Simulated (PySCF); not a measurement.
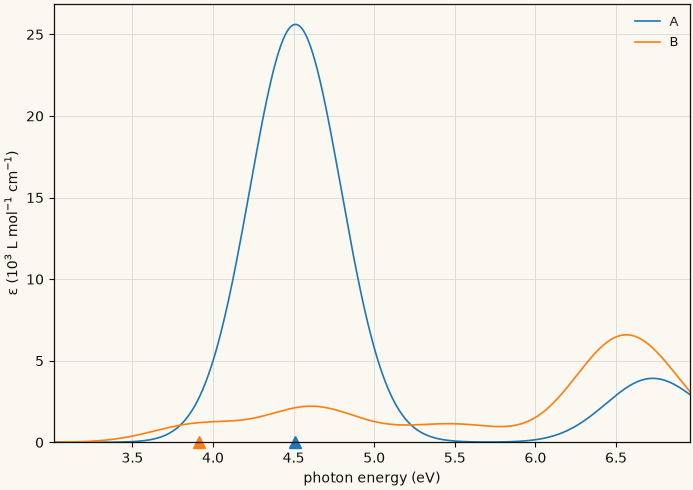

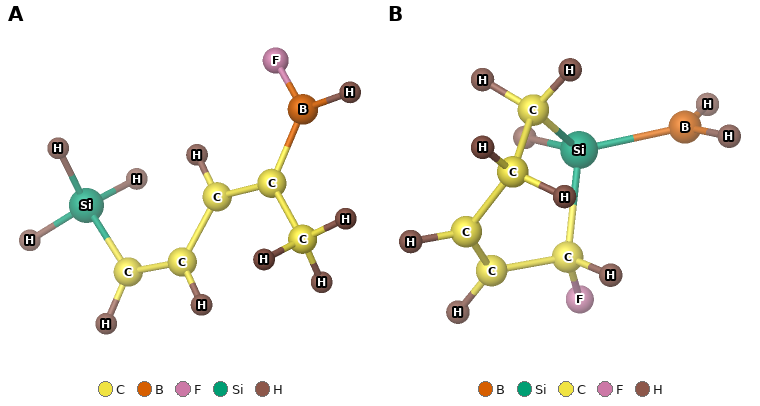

Related molecules: A is C₅H₁₀BFSi, SMILES C/C(BF)=C\C=C/[SiH3]; B is C₅H₁₀BFSi, SMILES B[Si@@H]1CCC=C[C@H]1F. Vertical TDDFT absorption, CAM-B3LYP/def2-SVPD with PySCF 2.14.0, at a GFN2-xTB geometry (no frequency check); Gaussians of 1/e half-width 0.40 eV, triangles mark S1, and the range ends where the computed states of one molecule run out.

### How does the lowest singlet move?

A: 4.51 eV (f = 0.632, mainly HOMO → LUMO (98 %)); B: 3.91 eV (f = 0.027, mainly HOMO → LUMO (59 %)). From A to B it shifts 0.60 eV to the red, but one of these states is bright and the other nearly dark, so it isn't one band that moves.

### And the brightest state of each within the range drawn?

A: S1 at 4.51 eV, f = 0.63; B: S6 at 6.48 eV, f = 0.12.

Limits of at least one run: core orbitals are frozen in the response; one conformer of a flexible molecule; the tight-binding geometry is rougher than a DFT one and adds to the error.

Time and hardware: of two timed runs behind this (TDDFT CAM-B3LYP/def2-SVPD; inputs of 18 atoms), the shorter needed 89 s of wall time and the longer 1.7 min, on one thread of AMD EPYC or Arm Neoverse V1. The hosts were shared with other jobs, which can slow a run.
